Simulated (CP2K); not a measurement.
**B2Si2H6 (SMILES [SiH3]B1B[SiH2]1): a chain of runs**

Wanted: a geometry optimisation (IPEA1-xTB), then a structure relaxation (IPEA1-xTB), then a geometry optimisation (IPEA1-xTB), then a geometry optimisation (IPEA1-xTB), then a structure relaxation (IPEA1-xTB), then a structure relaxation (IPEA1-xTB) of B2Si2H6. 

The calculation is run with CP2K 2026.2.

### 1 The structure to begin with

B2Si2H6: 10 atoms, total charge 0, spin state singlet. SMILES: `[SiH3]B1B[SiH2]1`. One bond was lengthened or shortened from a relaxed shape. The run starts from this shape.

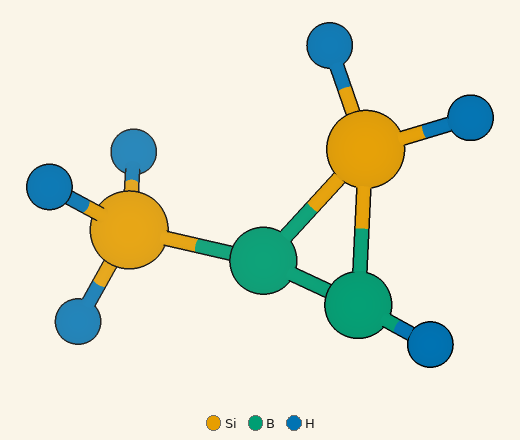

The structure, seen from a chosen angle (silicon amber, boron teal, hydrogen blue).

### 2 A geometry optimisation at IPEA1-xTB (held atoms (4, 3), held value 2.0281 angstrom, restraint k 0.5 a.u.) (run 1)

Contents of mol.inp:

```
&GLOBAL
  PROJECT_NAME mol
  RUN_TYPE GEO_OPT
  PRINT_LEVEL LOW
&END
&MOTION
  &GEO_OPT
    OPTIMIZER BFGS
    MAX_ITER 100
    MAX_FORCE 0.001
    RMS_FORCE 6.7E-04
  &END
  &CONSTRAINT
    &COLLECTIVE
      COLVAR 1
      INTERMOLECULAR T
      TARGET [angstrom] 2.0281
      &RESTRAINT
        K 0.5
      &END
    &END
  &END
  &PRINT
    &TRAJECTORY
      &EACH
        GEO_OPT 1
      &END
    &END
    &FORCES ON
      &EACH
        GEO_OPT 1
      &END
    &END
    &RESTART OFF
    &END
    &RESTART_HISTORY OFF
    &END
  &END
&END
&FORCE_EVAL
  METHOD Quickstep
  &DFT
    &QS
      METHOD XTB
      EPS_DEFAULT 1.0E-10
      &XTB
        GFN_TYPE TBLITE
        &TBLITE
          METHOD IPEA1
        &END
        CHECK_ATOMIC_CHARGES F
      &END
    &END
    &POISSON
      PERIODIC NONE
      POISSON_SOLVER ANALYTIC
    &END
    &SCF
      SCF_GUESS ATOMIC
      EPS_SCF 1.0E-06
      MAX_SCF 150
      ADDED_MOS 8
      &DIAGONALIZATION
        ALGORITHM STANDARD
      &END
      &MIXING
        METHOD DIRECT_P_MIXING
        ALPHA 0.4
      &END
      &SMEAR ON
        METHOD FERMI_DIRAC
        ELECTRONIC_TEMPERATURE [K] 300
      &END
    &END
    &PRINT
      &MOMENTS
        PERIODIC F
        REFERENCE COM
        MAX_MOMENT 1
      &END
      &MULLIKEN OFF
      &END
      &HIRSHFELD OFF
      &END
    &END
  &END
  &SUBSYS
    &CELL
      ABC 16.8 17.2 15.2
      PERIODIC NONE
    &END
    &COORD
      Si    -1.283460     1.111640    -0.700280
      B     -0.342630    -0.518110    -0.192590
      B      0.159292    -1.892755     0.069147
      Si     1.368010    -0.418400     0.760860
      H     -2.240500     0.931090    -1.813020
      H     -2.090220     1.727920     0.381170
      H     -0.402210     2.217510    -1.152660
      H      0.496580    -2.994100     0.239800
      H      1.815410     0.964570     1.037190
      H      2.519740    -1.129340     1.370370
    &END
    &TOPOLOGY
      &CENTER_COORDINATES
      &END
    &END
    &COLVAR
      &DISTANCE
        ATOMS 4 3
      &END
    &END
  &END
&END
```

On the command line:

```console
$ OMP_NUM_THREADS=1 cp2k.psmp mol.inp > mol.out
```

Output:

```text
CP2K| version string:                                       CP2K version 2026.2
[...]
 GLOBAL| Method name                                                        CP2K
[...]
 GLOBAL| Run type                                                        GEO_OPT
[...]
                             - Atoms:                                         10
[...]
                             - Spherical basis functions:                     40
[...]
 Number of electrons:                                                         20
[...]
  *** SCF run converged in    14 steps ***
[...]
 ENERGY| Total FORCE_EVAL ( QS ) energy [hartree]            -10.205242069971671
[...]
 OPT| Step number                                                              0
[...]
 OPT| Total energy [hartree]                                      -10.2052420700
[...]
 OPT| Step number                                                             16
[...]
 OPT| Total energy [hartree]                                      -10.2144325899
[...]
 OPT| Step number                                                             17
[...]
 OPT| Total energy [hartree]                                      -10.2144333015
[...]
 ***                    GEOMETRY OPTIMIZATION COMPLETED                      ***
[...]
  *** SCF run converged in     1 steps ***
[...]
  Fermi energy:                                                -0.34936237130475
[...]
 TB_DIPOLE| Moment [Debye]          2.27234104       0.44073158       1.26860115
 TB_DIPOLE| Derivative [a.u.]       0.00000000       0.00000000       0.00000000
 ENERGY| Total FORCE_EVAL ( QS ) energy [hartree]            -10.214433301484972
[...]
```

It took 0.62 s on 1 thread of Arm Neoverse V2, shared host.

The path in brief:

```csv
step,energy from the first frame kept (eV)
1,0.0000
2,0.3812
3,-0.0920
4,-0.0940
5,-0.0953
6,-0.0956
7,-0.0961
8,-0.0966
9,-0.0975
10,-0.0988
11,-0.1002
12,-0.1011
13,-0.1014
14,-0.1014
15,-0.1015
16,-0.1015
17,-0.1015
18,-0.1015
```

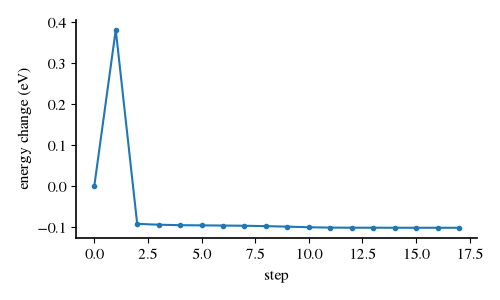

Energy along the run.

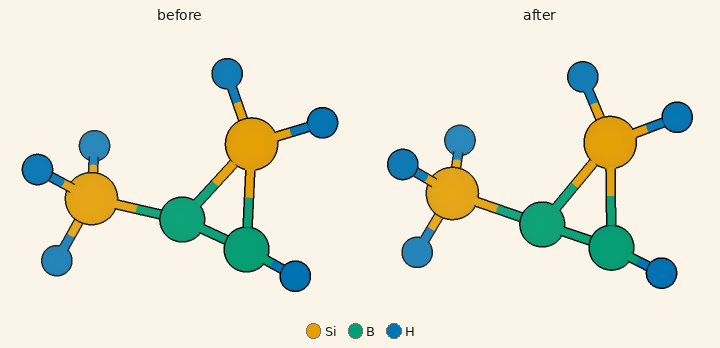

Before and after, at one scale.

After the run. Bond lengths: Si1–B2 1.981 Å, B2–B3 1.543 Å, B2–Si4 2.034 Å, B3–Si4 2.033 Å, Si1–H5 1.442 Å, Si1–H6 1.442 Å, Si1–H7 1.442 Å, B3–H8 1.180 Å, Si4–H9 1.435 Å, Si4–H10 1.439 Å. Some angles: Si1–B2–B3 178.2°, Si1–B2–Si4 112.0°, B3–B2–Si4 67.7°, B2–B3–Si4 67.7°, B2–Si4–B3 44.6°, B2–Si1–H5 110.5°, B2–Si1–H6 113.5°, B2–Si1–H7 114.7°, B2–B3–H8 172.4°, Si4–B3–H8 119.8°.

### 3 A structure relaxation at IPEA1-xTB (held atoms (4, 3), held value 2.5352 angstrom, restraint k 0.5 a.u.) (run 2)

Contents of qs.inp:

```
&GLOBAL
  PROJECT_NAME qs
  RUN_TYPE GEO_OPT
  PRINT_LEVEL LOW
&END GLOBAL

&FORCE_EVAL
  METHOD QS
  &DFT
    &QS
      METHOD XTB
      EPS_DEFAULT 1.0E-10
      &XTB
        GFN_TYPE TBLITE
        &TBLITE
          METHOD IPEA1
        &END TBLITE
        CHECK_ATOMIC_CHARGES F
      &END XTB
    &END QS
    &POISSON
      PERIODIC NONE
      POISSON_SOLVER ANALYTIC
    &END POISSON
    &SCF
      SCF_GUESS ATOMIC
      EPS_SCF 1.0E-06
      MAX_SCF 150
      ADDED_MOS 8
      &DIAGONALIZATION
        ALGORITHM STANDARD
      &END DIAGONALIZATION
      &MIXING
        METHOD DIRECT_P_MIXING
        ALPHA 0.4
      &END MIXING
      &SMEAR ON
        METHOD FERMI_DIRAC
        ELECTRONIC_TEMPERATURE [K] 300
      &END SMEAR
    &END SCF
    &PRINT
      &MOMENTS
        PERIODIC F
        REFERENCE COM
        MAX_MOMENT 1
      &END MOMENTS
      &MULLIKEN OFF
      &END MULLIKEN
      &HIRSHFELD OFF
      &END HIRSHFELD
    &END PRINT
  &END DFT
  &SUBSYS
    &CELL
      ABC 16.8 17.2 15.2
      PERIODIC NONE
    &END CELL
    &COORD
      Si    -1.283460     1.111640    -0.700280
      B     -0.342630    -0.518110    -0.192590
      B     -0.142932    -2.261399    -0.103807
      Si     1.368010    -0.418400     0.760860
      H     -2.240500     0.931090    -1.813020
      H     -2.090220     1.727920     0.381170
      H     -0.402210     2.217510    -1.152660
      H      0.496580    -2.994100     0.239800
      H      1.815410     0.964570     1.037190
      H      2.519740    -1.129340     1.370370
    &END COORD
    &TOPOLOGY
      &CENTER_COORDINATES
      &END CENTER_COORDINATES
    &END TOPOLOGY
    &COLVAR
      &DISTANCE
        ATOMS 4 3
      &END DISTANCE
    &END COLVAR
  &END SUBSYS
&END FORCE_EVAL

&MOTION
  &GEO_OPT
    OPTIMIZER BFGS
    MAX_ITER 100
    MAX_FORCE 0.001
    RMS_FORCE 6.7E-04
  &END GEO_OPT
  &CONSTRAINT
    &COLLECTIVE
      COLVAR 1
      INTERMOLECULAR T
      TARGET [angstrom] 2.5352
      &RESTRAINT
        K 0.5
      &END RESTRAINT
    &END COLLECTIVE
  &END CONSTRAINT
  &PRINT
    &TRAJECTORY
      &EACH
        GEO_OPT 1
      &END EACH
    &END TRAJECTORY
    &FORCES ON
      &EACH
        GEO_OPT 1
      &END EACH
    &END FORCES
    &RESTART OFF
    &END RESTART
    &RESTART_HISTORY OFF
    &END RESTART_HISTORY
  &END PRINT
&END MOTION
```

On the command line:

```console
$ OMP_NUM_THREADS=1 cp2k.psmp qs.inp > qs.out
```

Output:

```text
CP2K| version string:                                       CP2K version 2026.2
[...]
 GLOBAL| Method name                                                        CP2K
[...]
 GLOBAL| Run type                                                        GEO_OPT
[...]
                             - Atoms:                                         10
[...]
                             - Spherical basis functions:                     40
[...]
 Number of electrons:                                                         20
[...]
  *** SCF run converged in    13 steps ***
[...]
 ENERGY| Total FORCE_EVAL ( QS ) energy [hartree]            -10.144806929578744
[...]
 OPT| Step number                                                              0
[...]
 OPT| Total energy [hartree]                                      -10.1448069296
[...]
 OPT| Step number                                                             23
[...]
 OPT| Total energy [hartree]                                      -10.2076841418
[...]
 OPT| Step number                                                             24
[...]
 OPT| Total energy [hartree]                                      -10.2076850514
[...]
 ***                    GEOMETRY OPTIMIZATION COMPLETED                      ***
[...]
  *** SCF run converged in     1 steps ***
[...]
  Fermi energy:                                                -0.34258734105889
[...]
 TB_DIPOLE| Moment [Debye]          2.55823508       0.15393552       1.38888460
 TB_DIPOLE| Derivative [a.u.]       0.00000000       0.00000000       0.00000000
 ENERGY| Total FORCE_EVAL ( QS ) energy [hartree]            -10.207685051362857
[...]
```

Run time: 0.81 s. Hardware: 1 thread of Arm Neoverse V2, shared host.

Steps, from the record of the run:

```csv
step,energy from the first frame kept (eV)
1,0.0000
2,0.8651
3,-0.1688
4,-3.1233
5,-3.6391
6,-3.7592
7,-3.8102
8,-3.8300
9,-3.8538
10,-3.8614
11,-3.8648
12,-3.8668
13,-3.8679
14,-3.8684
15,-3.8686
16,-3.8690
17,-3.8696
18,-3.8705
19,-3.8714
20,-3.8723
21,-3.8728
22,-3.8730
23,-3.8731
24,-3.8731
25,-3.8731
```

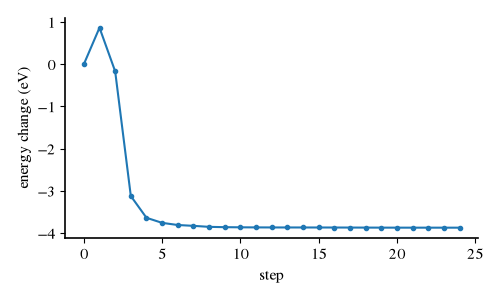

Energy along the run.

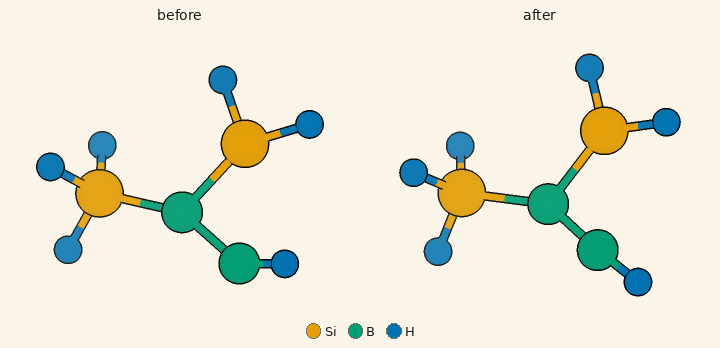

Before and after, at one scale.

After the run. Bond lengths: Si1–B2 1.994 Å, B2–B3 1.545 Å, B2–Si4 1.935 Å, Si1–H5 1.441 Å, Si1–H6 1.442 Å, Si1–H7 1.442 Å, B3–H8 1.177 Å, Si4–H9 1.434 Å, Si4–H10 1.434 Å. Some angles: Si1–B2–B3 147.8°, Si1–B2–Si4 119.6°, B3–B2–Si4 92.6°, B2–Si1–H5 112.2°, B2–Si1–H6 113.1°, B2–Si1–H7 113.8°, B2–B3–H8 176.0°, B2–Si4–H9 123.9°, B2–Si4–H10 133.2°, H5–Si1–H6 105.9°. A long bond or contact: B3–Si4 2.530 Å.

### 4 A geometry optimisation at IPEA1-xTB (held atoms (4, 3), held value 3.0422 angstrom, restraint k 0.5 a.u.) (run 3)

Contents of gas.inp:

```
&FORCE_EVAL
   METHOD QUICKSTEP
   &DFT
      CHARGE 0
      MULTIPLICITY 1
      &QS
         METHOD XTB
         EPS_DEFAULT 1.0E-10
         &XTB
            GFN_TYPE TBLITE
            &TBLITE
               METHOD IPEA1
            &END TBLITE
            CHECK_ATOMIC_CHARGES F
         &END XTB
      &END QS
      &POISSON
         PERIODIC NONE
         POISSON_SOLVER ANALYTIC
      &END POISSON
      &SCF
         SCF_GUESS ATOMIC
         EPS_SCF 1.0E-06
         MAX_SCF 150
         ADDED_MOS 8
         &DIAGONALIZATION
            ALGORITHM STANDARD
         &END DIAGONALIZATION
         &MIXING
            METHOD DIRECT_P_MIXING
            ALPHA 0.4
         &END MIXING
         &SMEAR ON
            METHOD FERMI_DIRAC
            ELECTRONIC_TEMPERATURE [K] 300
         &END SMEAR
      &END SCF
      &PRINT
         &MOMENTS
            PERIODIC F
            REFERENCE COM
            MAX_MOMENT 1
         &END MOMENTS
         &MULLIKEN OFF
         &END MULLIKEN
         &HIRSHFELD OFF
         &END HIRSHFELD
      &END PRINT
   &END DFT
   &SUBSYS
      &CELL
         ABC [angstrom] 16.8 17.2 15.2
         PERIODIC NONE
      &END CELL
      &COORD
         Si    -1.283460     1.111640    -0.700280
         B     -0.342630    -0.518110    -0.192590
         B     -0.445097    -2.629969    -0.276727
         Si     1.368010    -0.418400     0.760860
         H     -2.240500     0.931090    -1.813020
         H     -2.090220     1.727920     0.381170
         H     -0.402210     2.217510    -1.152660
         H      0.496580    -2.994100     0.239800
         H      1.815410     0.964570     1.037190
         H      2.519740    -1.129340     1.370370
      &END COORD
      &TOPOLOGY
         &CENTER_COORDINATES
         &END CENTER_COORDINATES
      &END TOPOLOGY
      &COLVAR
         &DISTANCE
            ATOMS 4 3
         &END DISTANCE
      &END COLVAR
   &END SUBSYS
&END FORCE_EVAL

&MOTION
   &GEO_OPT
      OPTIMIZER BFGS
      MAX_ITER 100
      MAX_FORCE 0.001
      RMS_FORCE 6.7E-04
   &END GEO_OPT
   &CONSTRAINT
      &COLLECTIVE
         COLVAR 1
         INTERMOLECULAR T
         TARGET [angstrom] 3.0422
         &RESTRAINT
            K 0.5
         &END RESTRAINT
      &END COLLECTIVE
   &END CONSTRAINT
   &PRINT
      &TRAJECTORY
         &EACH
            GEO_OPT 1
         &END EACH
      &END TRAJECTORY
      &FORCES ON
         &EACH
            GEO_OPT 1
         &END EACH
      &END FORCES
      &RESTART OFF
      &END RESTART
      &RESTART_HISTORY OFF
      &END RESTART_HISTORY
   &END PRINT
&END MOTION

&GLOBAL
   PROJECT gas
   RUN_TYPE GEO_OPT
   PRINT_LEVEL LOW
&END GLOBAL
```

On the command line:

```console
$ OMP_NUM_THREADS=1 cp2k.psmp -i gas.inp -o gas.out
```

Output:

```text
CP2K| version string:                                       CP2K version 2026.2
[...]
 GLOBAL| Method name                                                        CP2K
[...]
 GLOBAL| Run type                                                        GEO_OPT
[...]
                             - Atoms:                                         10
[...]
                             - Spherical basis functions:                     40
[...]
 Number of electrons:                                                         20
[...]
  *** SCF run converged in    21 steps ***
[...]
 ENERGY| Total FORCE_EVAL ( QS ) energy [hartree]            -10.034599589997185
[...]
 OPT| Step number                                                              0
[...]
 OPT| Total energy [hartree]                                      -10.0345995900
[...]
 OPT| Step number                                                             80
[...]
 OPT| Total energy [hartree]                                      -10.2044337089
[...]
 OPT| Step number                                                             81
[...]
 OPT| Total energy [hartree]                                      -10.2044337121
[...]
 ***                    GEOMETRY OPTIMIZATION COMPLETED                      ***
[...]
  *** SCF run converged in     1 steps ***
[...]
  Fermi energy:                                                -0.34802456900086
[...]
 TB_DIPOLE| Moment [Debye]          2.47174244       0.61930200       1.03270232
 TB_DIPOLE| Derivative [a.u.]       0.00000000       0.00000000       0.00000000
 ENERGY| Total FORCE_EVAL ( QS ) energy [hartree]            -10.204433712068713
[...]
```

Wall time 2 s (1 thread of Arm Neoverse V2, shared host).

The path in brief:

```csv
step,energy from the first frame kept (eV)
1,0.0000
5,-3.8740
9,-4.8475
13,-5.0221
17,-5.0323
21,-5.0411
25,-5.0451
29,-5.0459
33,-5.0460
37,-5.0462
41,-5.0466
45,-5.0467
49,-5.0477
53,-5.0483
57,-5.0488
61,-5.0493
65,-5.0495
69,-5.0496
73,-5.0496
77,-5.0496
81,-5.0496
82,-5.0496
```

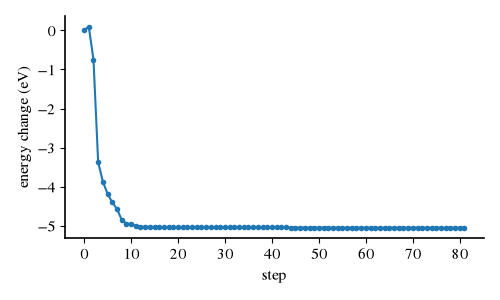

Energy along the run.

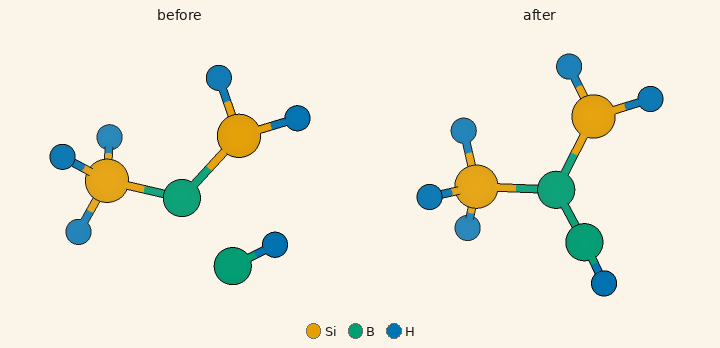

Before and after, at one scale.

After the run. Bond lengths: Si1–B2 2.014 Å, B2–B3 1.540 Å, B2–Si4 1.904 Å, Si1–H5 1.442 Å, Si1–H6 1.442 Å, Si1–H7 1.445 Å, B3–H8 1.175 Å, Si4–H9 1.434 Å, Si4–H10 1.434 Å. Some angles: Si1–B2–B3 126.9°, Si1–B2–Si4 109.4°, B3–B2–Si4 123.7°, B2–Si1–H5 114.1°, B2–Si1–H6 114.1°, B2–Si1–H7 112.6°, B2–B3–H8 177.5°, B2–Si4–H9 125.7°, B2–Si4–H10 128.7°, H5–Si1–H6 105.3°.

### 5 A structure relaxation at IPEA1-xTB (held atoms (4, 3), held value 3.5492 angstrom, restraint k 0.5 a.u.) (run 4)

Contents of run.inp:

```
&FORCE_EVAL
   METHOD QUICKSTEP
   &DFT
      CHARGE 0
      MULTIPLICITY 1
      &QS
         METHOD XTB
         EPS_DEFAULT 1.0E-10
         &XTB
            GFN_TYPE TBLITE
            &TBLITE
               METHOD IPEA1
            &END
            CHECK_ATOMIC_CHARGES F
         &END
      &END
      &POISSON
         PERIODIC NONE
         POISSON_SOLVER ANALYTIC
      &END
      &SCF
         SCF_GUESS ATOMIC
         EPS_SCF 1.0E-06
         MAX_SCF 150
         ADDED_MOS 8
         &DIAGONALIZATION
            ALGORITHM STANDARD
         &END
         &MIXING
            METHOD DIRECT_P_MIXING
            ALPHA 0.4
         &END
         &SMEAR ON
            METHOD FERMI_DIRAC
            ELECTRONIC_TEMPERATURE [K] 300
         &END
      &END
      &PRINT
         &MOMENTS
            PERIODIC F
            REFERENCE COM
            MAX_MOMENT 1
         &END
         &MULLIKEN OFF
         &END
         &HIRSHFELD OFF
         &END
      &END
   &END
   &SUBSYS
      &CELL
         ABC [angstrom] 16.8 17.2 15.2
         PERIODIC NONE
      &END
      &COORD
         Si    -1.283460     1.111640    -0.700280
         B     -0.342630    -0.518110    -0.192590
         B     -0.747261    -2.998540    -0.449646
         Si     1.368010    -0.418400     0.760860
         H     -2.240500     0.931090    -1.813020
         H     -2.090220     1.727920     0.381170
         H     -0.402210     2.217510    -1.152660
         H      0.496580    -2.994100     0.239800
         H      1.815410     0.964570     1.037190
         H      2.519740    -1.129340     1.370370
      &END
      &TOPOLOGY
         &CENTER_COORDINATES
         &END
      &END
      &COLVAR
         &DISTANCE
            ATOMS 4 3
         &END
      &END
   &END
&END

&MOTION
   &GEO_OPT
      OPTIMIZER BFGS
      MAX_ITER 100
      MAX_FORCE 0.001
      RMS_FORCE 6.7E-04
   &END
   &CONSTRAINT
      &COLLECTIVE
         COLVAR 1
         INTERMOLECULAR T
         TARGET [angstrom] 3.5492
         &RESTRAINT
            K 0.5
         &END
      &END
   &END
   &PRINT
      &TRAJECTORY
         &EACH
            GEO_OPT 1
         &END
      &END
      &FORCES ON
         &EACH
            GEO_OPT 1
         &END
      &END
      &RESTART OFF
      &END
      &RESTART_HISTORY OFF
      &END
   &END
&END

&GLOBAL
   PROJECT_NAME run
   RUN_TYPE GEO_OPT
   PRINT_LEVEL LOW
&END
```

On the command line:

```console
$ OMP_NUM_THREADS=1 cp2k.psmp run.inp > run.out
```

Output:

```text
CP2K| version string:                                       CP2K version 2026.2
[...]
 GLOBAL| Method name                                                        CP2K
[...]
 GLOBAL| Run type                                                        GEO_OPT
[...]
                             - Atoms:                                         10
[...]
                             - Spherical basis functions:                     40
[...]
 Number of electrons:                                                         20
[...]
  *** SCF run converged in    26 steps ***
[...]
 ENERGY| Total FORCE_EVAL ( QS ) energy [hartree]             -9.913028796175089
[...]
 OPT| Step number                                                              0
[...]
 OPT| Total energy [hartree]                                       -9.9130287962
[...]
 OPT| Step number                                                             44
[...]
 OPT| Total energy [hartree]                                      -10.2003046397
[...]
 OPT| Step number                                                             45
[...]
 OPT| Total energy [hartree]                                      -10.2003049869
[...]
 ***                    GEOMETRY OPTIMIZATION COMPLETED                      ***
[...]
  *** SCF run converged in     1 steps ***
[...]
  Fermi energy:                                                -0.36066201459946
[...]
 TB_DIPOLE| Moment [Debye]          2.59890734       1.54832965       1.70708744
 TB_DIPOLE| Derivative [a.u.]       0.00000000       0.00000000       0.00000000
 ENERGY| Total FORCE_EVAL ( QS ) energy [hartree]            -10.200304986924735
[...]
```

Run time: 1.3 s. Hardware: 1 thread of Arm Neoverse V2, shared host.

Step by step:

```csv
step,energy from the first frame kept (eV)
1,0.0000
3,-4.1429
5,-6.0339
7,-7.6330
9,-8.2447
11,-8.7822
13,-8.8402
15,-8.9659
17,-8.9977
19,-9.0427
21,-9.0991
23,-9.1508
25,-9.1778
27,-9.1830
29,-9.1837
31,-9.1841
33,-9.1845
35,-9.1850
37,-9.1853
39,-9.1855
41,-9.1857
43,-9.1859
45,-9.1859
46,-9.1859
```

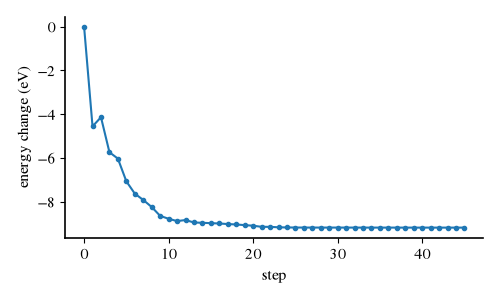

Energy along the run.

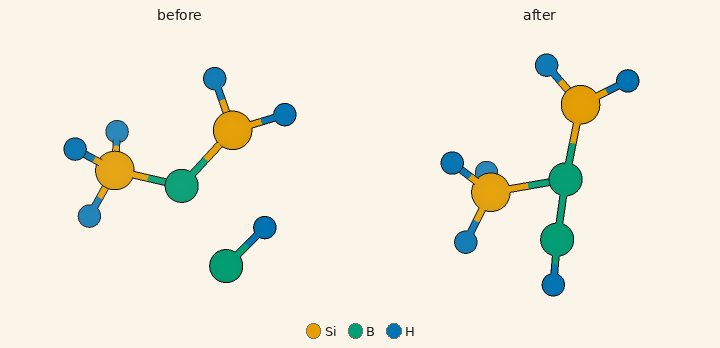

Before and after, at one scale.

After the run. Bond lengths: Si1–B2 2.101 Å, B2–B3 1.569 Å, B2–Si4 1.961 Å, Si1–H5 1.443 Å, Si1–H6 1.445 Å, Si1–H7 1.445 Å, B3–H8 1.172 Å, Si4–H9 1.430 Å, Si4–H10 1.432 Å. Some angles: Si1–B2–B3 74.9°, Si1–B2–Si4 108.8°, B3–B2–Si4 176.3°, B2–Si1–H5 125.6°, B2–Si1–H6 111.1°, B2–Si1–H7 111.1°, B2–B3–H8 176.7°, B2–Si4–H9 126.2°, B2–Si4–H10 125.2°, H5–Si1–H6 101.5°.

(Part 1 of 2 ends here.)
